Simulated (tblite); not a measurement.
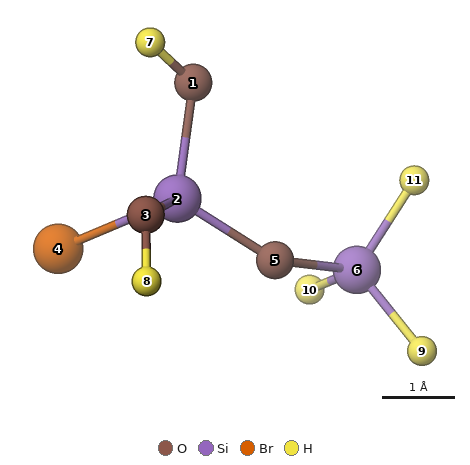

*The structure as given in the input (ball-and-stick view, seen at a tilt; atoms are numbered from 1 in the order of the input).*

Si2H5BrO3: geometry relaxation

System: Si2H5BrO3.
Method: GFN2-xTB, R-SCC (tblite 0.8.0).

## What the program printed
```
Step     Time          Energy          fmax
FIRE:    0 17:45:48     -613.481438        1.192885
FIRE:    1 17:45:48     -613.534235        0.794640
FIRE:    2 17:45:48     -613.574414        0.644225
FIRE:    3 17:45:48     -613.580758        1.005067
FIRE:    4 17:45:48     -613.587626        0.876158
FIRE:    5 17:45:48     -613.598265        0.640169
FIRE:    6 17:45:48     -613.608160        0.372937
FIRE:    7 17:45:48     -613.613909        0.350160
FIRE:    8 17:45:48     -613.615603        0.350737
FIRE:    9 17:45:48     -613.615995        0.341497
FIRE:   10 17:45:48     -613.616747        0.337597
FIRE:   11 17:45:48     -613.617804        0.335159
FIRE:   12 17:45:48     -613.619090        0.332026
FIRE:   13 17:45:48     -613.620525        0.328276
FIRE:   14 17:45:48     -613.622031        0.323996
FIRE:   15 17:45:48     -613.623554        0.319267
FIRE:   16 17:45:48     -613.625221        0.313608
FIRE:   17 17:45:48     -613.627048        0.306914
FIRE:   18 17:45:48     -613.629107        0.299087
FIRE:   19 17:45:48     -613.631539        0.289999
FIRE:   20 17:45:48     -613.634518        0.279502
FIRE:   21 17:45:48     -613.638159        0.267455
FIRE:   22 17:45:48     -613.642397        0.253766
FIRE:   23 17:45:48     -613.646918        0.238226
FIRE:   24 17:45:48     -613.651343        0.220020
FIRE:   25 17:45:48     -613.655635        0.197517
FIRE:   26 17:45:48     -613.660008        0.169148
FIRE:   27 17:45:48     -613.664077        0.134441
FIRE:   28 17:45:48     -613.666940        0.120502
FIRE:   29 17:45:48     -613.668879        0.118459
FIRE:   30 17:45:48     -613.670068        0.082198
FIRE:   31 17:45:48     -613.669870        0.135347
FIRE:   32 17:45:48     -613.670063        0.115677
FIRE:   33 17:45:48     -613.670372        0.093604
FIRE:   34 17:45:48     -613.670701        0.072001
FIRE:   35 17:45:48     -613.671002        0.068484
FIRE:   36 17:45:48     -613.671306        0.086828
FIRE:   37 17:45:48     -613.671665        0.090207
FIRE:   38 17:45:48     -613.672084        0.077273
FIRE:   39 17:45:48     -613.672550        0.046479
FIRE:   40 17:45:48     -613.672948        0.035056
FIRE:   41 17:45:48     -613.673234        0.061369
FIRE:   42 17:45:48     -613.673489        0.048946
FIRE:   43 17:45:48     -613.673657        0.020191
FIRE:   44 17:45:48     -613.673590        0.050336
FIRE:   45 17:45:49     -613.673609        0.045298
FIRE:   46 17:45:49     -613.673639        0.036223
FIRE:   47 17:45:49     -613.673668        0.025085
FIRE:   48 17:45:49     -613.673689        0.017233
converged: True after 48 steps
Potential energy: -613.673689 eV
Dipole: 5.2474 D
Charges: [-0.4691  0.6868 -0.4798 -0.198  -0.4695  0.5394  0.3209  0.3183 -0.082
 -0.0804 -0.0868]
Final positions (angstrom):
O     -1.581359     1.050683     0.589662
Si    -0.961375    -0.107549    -0.335009
O     -1.906566    -1.411596    -0.257098
Br    -0.868995     0.595590    -2.413086
O      0.542448    -0.428716     0.108372
Si     1.979859     0.238167     0.508508
H     -2.524676     1.165776     0.656672
H     -1.651726    -2.236232    -0.659297
H      2.799645    -0.958472     0.652567
H      2.392302     1.102882    -0.594180
H      1.780442     0.989468     1.742890
largest displacement 0.2117 angstrom
```

## Trajectory as extended XYZ (Å, eV, eV/Å), 10 of the 49 frames kept, from step=0 to step=48
```
11
Properties=species:S:1:pos:R:3:forces:R:3 step=0 energy=-613.48144
O    -1.5981    1.1059    0.5985   -0.2302  -0.9067  -0.7401
Si   -0.9797   -0.0846   -0.3539   -0.1773  -0.2473   0.9897
O    -1.9874   -1.3866   -0.2707    1.0866   0.1933  -0.4034
Br   -0.9543    0.6058   -2.4402    0.1296  -0.0230   0.1372
O     0.5263   -0.5225    0.1178   -0.4240   0.6032  -0.2518
Si    1.9647    0.1853    0.5098    0.4536   0.2582   0.1729
H    -2.5666    1.1292    0.6184    0.6421   0.1040   0.1062
H    -1.6246   -2.1958   -0.6613   -0.4294   0.4349   0.3220
H     2.9843   -0.8729    0.7106   -0.5843   0.0459  -0.1571
H     2.4074    1.0721   -0.5925   -0.2871  -0.2375   0.1879
H     1.8280    0.9640    1.7635   -0.1797  -0.2249  -0.3634
11
Properties=species:S:1:pos:R:3:forces:R:3 step=5 energy=-613.59826
O    -1.6019    1.0687    0.5701    0.0878   0.1978   0.2293
Si   -0.9757   -0.0970   -0.3238    0.3950   0.0751  -0.4981
O    -1.9446   -1.3725   -0.2820   -0.1847  -0.1851   0.1443
Br   -0.9456    0.6028   -2.4258    0.1258  -0.0474   0.2097
O     0.5221   -0.4831    0.1107    0.4592   0.3053   0.1290
Si    1.9782    0.1963    0.5142   -0.1337   0.0304  -0.0738
H    -2.5472    1.1366    0.6254   -0.1897   0.0890   0.0732
H    -1.6417   -2.1904   -0.6520   -0.0281  -0.2988  -0.0832
H     2.9499   -0.8755    0.7012   -0.2707  -0.2231  -0.0825
H     2.3909    1.0607   -0.5847   -0.0949   0.0307  -0.0937
H     1.8155    0.9535    1.7467   -0.1660   0.0261   0.0457
11
Properties=species:S:1:pos:R:3:forces:R:3 step=11 energy=-613.61780
O    -1.5992    1.0738    0.5766    0.0049  -0.1838  -0.0986
Si   -0.9639   -0.0949   -0.3380   -0.1028  -0.0132   0.1955
O    -1.9486   -1.3783   -0.2776    0.2823  -0.0103  -0.0205
Br   -0.9409    0.6015   -2.4194    0.1357   0.0176  -0.0144
O     0.5355   -0.4729    0.1143   -0.0977   0.1356  -0.0631
Si    1.9757    0.1983    0.5124    0.2293   0.1721   0.0794
H    -2.5521    1.1396    0.6279    0.1543   0.0371   0.0418
H    -1.6433   -2.1999   -0.6543   -0.1230  -0.0314   0.0429
H     2.9399   -0.8834    0.6982   -0.2749  -0.1718  -0.0852
H     2.3875    1.0618   -0.5881   -0.0734   0.0358  -0.0816
H     1.8095    0.9544    1.7482   -0.1347   0.0121   0.0038
11
Properties=species:S:1:pos:R:3:forces:R:3 step=16 energy=-613.62522
O    -1.5991    1.0704    0.5749    0.0238  -0.0534   0.0093
Si   -0.9657   -0.0952   -0.3346    0.0406  -0.0307   0.0104
O    -1.9433   -1.3785   -0.2779    0.1356  -0.0278   0.0364
Br   -0.9382    0.6018   -2.4196    0.1269   0.0064   0.0236
O     0.5340   -0.4701    0.1131    0.0713   0.1763  -0.0030
Si    1.9798    0.2016    0.5139    0.0534   0.0975   0.0069
H    -2.5492    1.1404    0.6288    0.0517   0.0457   0.0458
H    -1.6457   -2.2007   -0.6536   -0.0751  -0.1096  -0.0021
H     2.9344   -0.8869    0.6965   -0.2449  -0.1804  -0.0765
H     2.3861    1.0626   -0.5898   -0.0582   0.0453  -0.0822
H     1.8069    0.9547    1.7483   -0.1252   0.0306   0.0314
11
Properties=species:S:1:pos:R:3:forces:R:3 step=21 energy=-613.63816
O    -1.5977    1.0660    0.5745    0.0500   0.0343   0.0795
Si   -0.9643   -0.0966   -0.3323    0.1387   0.0002  -0.1090
O    -1.9338   -1.3807   -0.2762    0.0092  -0.1020   0.0629
Br   -0.9302    0.6023   -2.4185    0.1118  -0.0019   0.0402
O     0.5365   -0.4598    0.1123    0.1318   0.1496   0.0266
Si    1.9849    0.2083    0.5150   -0.0449   0.0502  -0.0325
H    -2.5452    1.1431    0.6316   -0.0284   0.0453   0.0429
H    -1.6508   -2.2065   -0.6532   -0.0386  -0.1147  -0.0200
H     2.9190   -0.8979    0.6917   -0.2086  -0.1543  -0.0650
H     2.3824    1.0653   -0.5948   -0.0288   0.0518  -0.0632
H     1.7992    0.9564    1.7499   -0.0922   0.0416   0.0376
11
Properties=species:S:1:pos:R:3:forces:R:3 step=27 energy=-613.66408
O    -1.5901    1.0590    0.5809    0.0195  -0.0229   0.0103
Si   -0.9542   -0.0992   -0.3353   -0.0358  -0.0333   0.0252
O    -1.9135   -1.3946   -0.2661    0.0457  -0.0324   0.0178
Br   -0.9024    0.6033   -2.4145    0.0664   0.0013  -0.0132
O     0.5486   -0.4308    0.1118   -0.0129   0.0043  -0.0091
Si    1.9927    0.2277    0.5152   -0.0344   0.0128  -0.0164
H    -2.5371    1.1522    0.6409    0.0352   0.0123   0.0165
H    -1.6629   -2.2273   -0.6545    0.0033   0.0098   0.0037
H     2.8658   -0.9323    0.6752   -0.1257  -0.0283  -0.0384
H     2.3753    1.0771   -0.6086    0.0325   0.0420   0.0163
H     1.7777    0.9647    1.7551    0.0060   0.0344  -0.0127
11
Properties=species:S:1:pos:R:3:forces:R:3 step=32 energy=-613.67006
O    -1.5792    1.0493    0.5899   -0.0120  -0.0267  -0.0261
Si   -0.9516   -0.1056   -0.3366   -0.1088  -0.0060   0.0389
O    -1.8935   -1.4127   -0.2510    0.0009   0.0028  -0.0294
Br   -0.8649    0.6027   -2.4120   -0.0069  -0.0158  -0.0107
O     0.5517   -0.4110    0.1089   -0.0655  -0.0885  -0.0162
Si    1.9892    0.2459    0.5110    0.0165  -0.0045   0.0129
H    -2.5236    1.1627    0.6525    0.0291  -0.0011   0.0038
H    -1.6676   -2.2446   -0.6575    0.0373   0.0677   0.0115
H     2.7941   -0.9639    0.6530    0.0104   0.0414  -0.0013
H     2.3799    1.0970   -0.6118    0.0423   0.0129   0.0639
H     1.7655    0.9802    1.7536    0.0566   0.0178  -0.0473
11
Properties=species:S:1:pos:R:3:forces:R:3 step=37 energy=-613.67166
O    -1.5798    1.0486    0.5891    0.0041   0.0279   0.0213
Si   -0.9561   -0.1062   -0.3354    0.0422  -0.0019  -0.0293
O    -1.8949   -1.4122   -0.2521   -0.0717  -0.0065   0.0055
Br   -0.8655    0.6016   -2.4124   -0.0108  -0.0179   0.0047
O     0.5484   -0.4159    0.1082    0.0043  -0.0248   0.0071
Si    1.9884    0.2448    0.5111   -0.0767  -0.0378  -0.0287
H    -2.5227    1.1629    0.6529   -0.0314   0.0115   0.0115
H    -1.6646   -2.2416   -0.6574    0.0468  -0.0038  -0.0184
H     2.7950   -0.9615    0.6529    0.0209   0.0088   0.0013
H     2.3827    1.0980   -0.6077    0.0341   0.0169   0.0417
H     1.7691    0.9816    1.7509    0.0381   0.0273  -0.0167
11
Properties=species:S:1:pos:R:3:forces:R:3 step=43 energy=-613.67366
O    -1.5809    1.0502    0.5896    0.0002   0.0018  -0.0007
Si   -0.9605   -0.1074   -0.3353    0.0050   0.0006   0.0037
O    -1.9047   -1.4118   -0.2551   -0.0003  -0.0030  -0.0200
Br   -0.8680    0.5972   -2.4130   -0.0062  -0.0094   0.0009
O     0.5433   -0.4271    0.1080   -0.0025   0.0073   0.0040
Si    1.9805    0.2395    0.5086    0.0143  -0.0063   0.0052
H    -2.5243    1.1648    0.6555   -0.0049   0.0076   0.0096
H    -1.6543   -2.2370   -0.6591    0.0062   0.0001   0.0033
H     2.7991   -0.9582    0.6528   -0.0039  -0.0101  -0.0033
H     2.3909    1.1019   -0.5965   -0.0030   0.0037   0.0007
H     1.7789    0.9877    1.7444   -0.0048   0.0078  -0.0033
11
Properties=species:S:1:pos:R:3:forces:R:3 step=48 energy=-613.67369
O    -1.5814    1.0507    0.5897   -0.0014  -0.0011  -0.0014
Si   -0.9614   -0.1076   -0.3350    0.0025   0.0009   0.0044
O    -1.9066   -1.4116   -0.2571    0.0088   0.0048  -0.0140
Br   -0.8690    0.5956   -2.4131   -0.0037  -0.0056  -0.0004
O     0.5424   -0.4287    0.1084   -0.0001   0.0148   0.0050
Si    1.9799    0.2382    0.5085    0.0156   0.0039   0.0056
H    -2.5247    1.1658    0.6567    0.0010   0.0052   0.0075
H    -1.6517   -2.2362   -0.6593    0.0019  -0.0084   0.0018
H     2.7997   -0.9585    0.6526   -0.0066  -0.0137  -0.0030
H     2.3923    1.1029   -0.5942   -0.0083  -0.0021  -0.0046
H     1.7804    0.9895    1.7429   -0.0097   0.0013  -0.0008
```

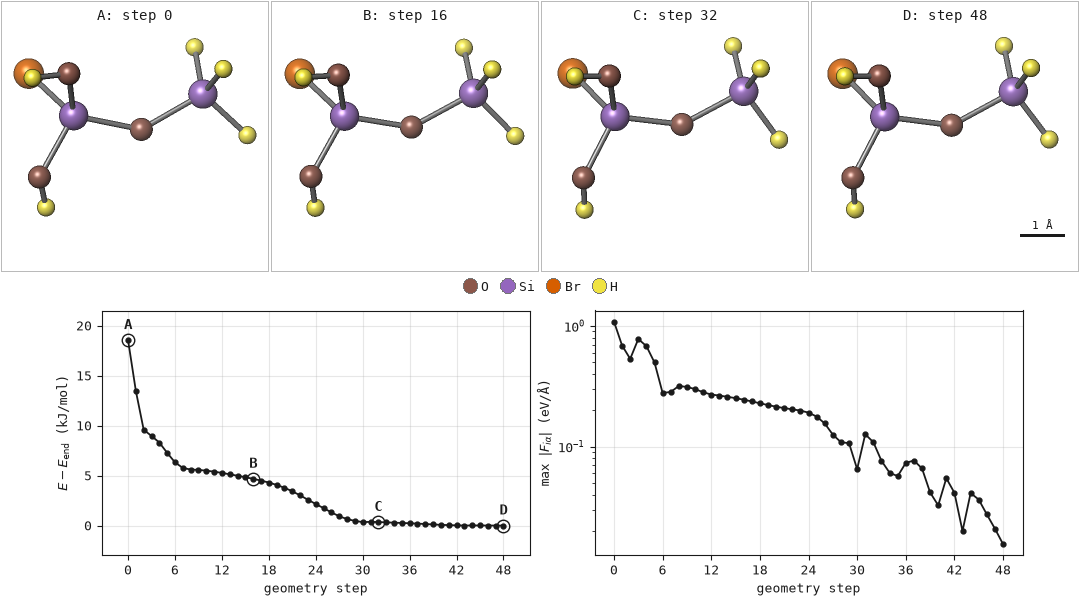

*Frames of the relaxation (ball-and-stick view, seen at a tilt) above the curves, on which the letters mark them (steps are counted from 0).*

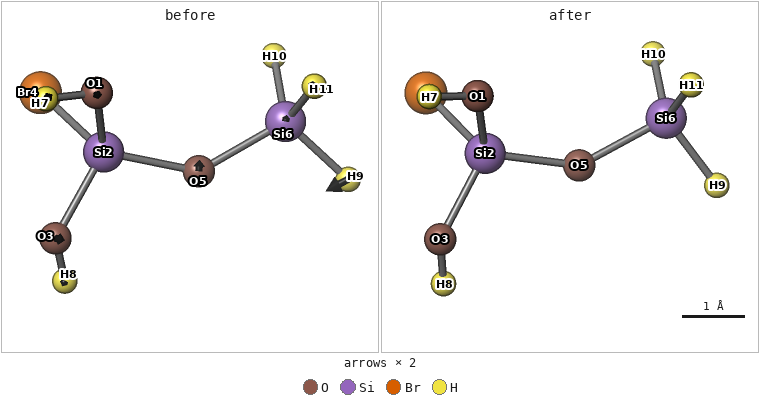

*Before (left) and after (right) the relaxation, at one scale (ball-and-stick view, seen at a tilt). The black arrows give the displacements, magnified 2 times.*

H9 moves most after the best rigid fit: 0.21 Å. Largest moves by element: H 0.21 Å, O 0.10 Å, Br 0.09 Å, Si 0.05 Å. Among the contacts that change: O1–Si2 1.645 → 1.607 Å, Si2–O5 1.638 → 1.600 Å, Si6–H10 1.482 → 1.461 Å, O1–H7 0.969 → 0.953 Å. Among the angles that change: O5–Si6–H9 109.0° → 100.6°, Si2–O3–H8 114.2° → 121.5°, Si2–O1–H7 113.9° → 120.6°. Over 48 geometry steps the energy falls by 18.5 kJ/mol. The largest force component goes from 1.1 to 0.016 eV/Å. (Atoms are counted from 1 in the order of the input.)

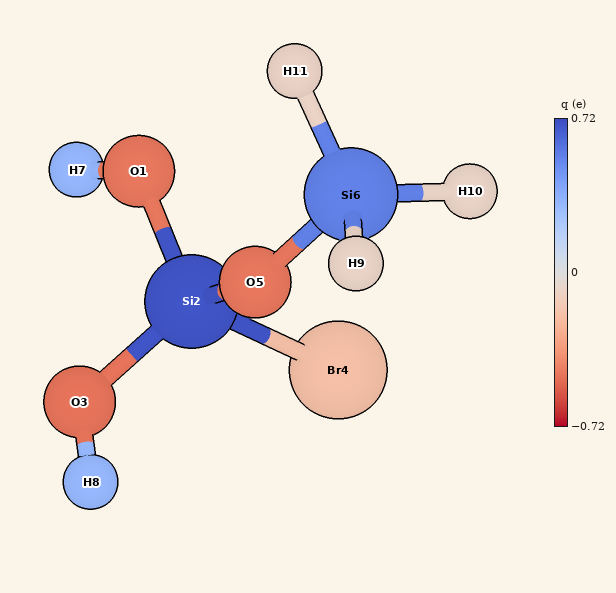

*Mulliken charges, as the colour of each atom (ball-and-stick view, seen at a tilt; atoms are numbered from 1 in the order of the input).*

By element: O −0.48 to −0.47, Si +0.54 to +0.69, Br −0.20 and H −0.09 to +0.32 e.

The run was set up as follows.

## Input file (xtb_job.py)
```python
# GFN2-xTB geometry optimisation with ASE
import json
import numpy as np
from ase import Atoms
from rdkit import Chem
from rdkit.Chem import AllChem
from tblite.ase import TBLite
from ase.units import Debye
from ase.optimize import FIRE

mol = Chem.AddHs(Chem.MolFromSmiles('O[Si](O)(Br)O[SiH3]'))
AllChem.EmbedMolecule(mol, randomSeed=9217)
AllChem.MMFFOptimizeMolecule(mol, maxIters=500)
mol = Atoms([a.GetSymbol() for a in mol.GetAtoms()], positions=mol.GetConformer().GetPositions())
start = mol.get_positions()

mol.calc = TBLite(method="GFN2-xTB", verbosity=0)
opt = FIRE(mol, trajectory="opt.traj", logfile="-")
done = opt.run(fmax=0.02, steps=200)
print("converged:", done, "after", opt.nsteps, "steps")
print(f"Potential energy: {mol.get_potential_energy():.6f} eV")
print(f"Dipole: {np.linalg.norm(mol.get_dipole_moment()) / Debye:.4f} D")
print("Charges:", np.round(mol.get_charges(), 4))
print("Final positions (angstrom):")
for a in mol:
    print(f"{a.symbol:<2} {a.x:12.6f} {a.y:12.6f} {a.z:12.6f}")
print(f"largest displacement {np.linalg.norm(mol.positions - start, axis=1).max():.4f} angstrom")
json.dump(dict(energy=mol.get_potential_energy(), forces=mol.get_forces().tolist(), dipole=mol.get_dipole_moment().tolist(), charges=mol.get_charges().tolist(),
               symbols=mol.get_chemical_symbols(), start=start.tolist(), final=mol.positions.tolist(), success=bool(done)), open("results.json", "w"))
```

Launch command:
```bash
python xtb_job.py
```

## Results in brief

```tsv
quantity	value
outcome	converged
total energy	−22.552092 hartree
largest force	0.017 eV/Å
dipole moment	5.25 D
hardware	1 thread of Intel Xeon (Granite Rapids), 192 GiB of memory available, shared host
wall time	0.74 s
peak memory	0.14 GiB
```
